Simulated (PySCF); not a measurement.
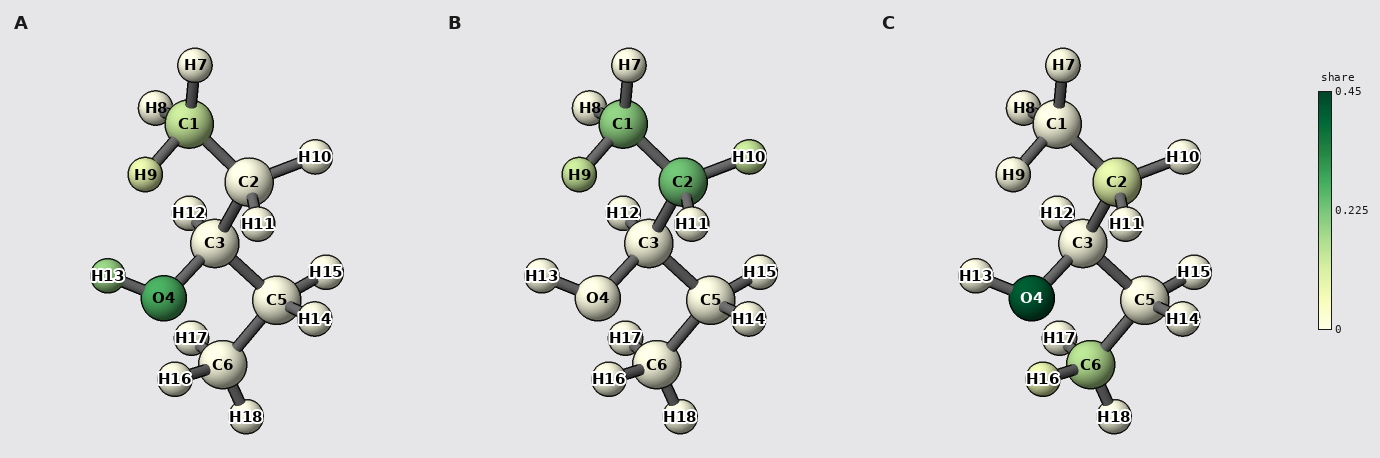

Each panel colours the atoms by their Löwdin share in one orbital (up to four of the largest shares; other atoms are shown as zero). Geometry: a distorted geometry made from a computed GFN2-xTB structure, not a minimum. Level of theory: CAM-B3LYP/def2-SVPD (PySCF 2.14.0).

**The panels show the HOMO−1, HOMO, LUMO, in some order. Which is which?**

A: LUMO, 0.88 eV; O4 0.27, H13 0.19, C1 0.13, H9 0.09
B: HOMO−1, −9.81 eV; C2 0.23, C1 0.20, H10 0.13, H9 0.13
C: HOMO, −8.95 eV; O4 0.41, C6 0.16, C2 0.09, H16 0.07

Timing: the TDDFT CAM-B3LYP/def2-SVPD run behind this (18 atoms in its input) took 60 s (wall time) on one thread (processor not recorded).
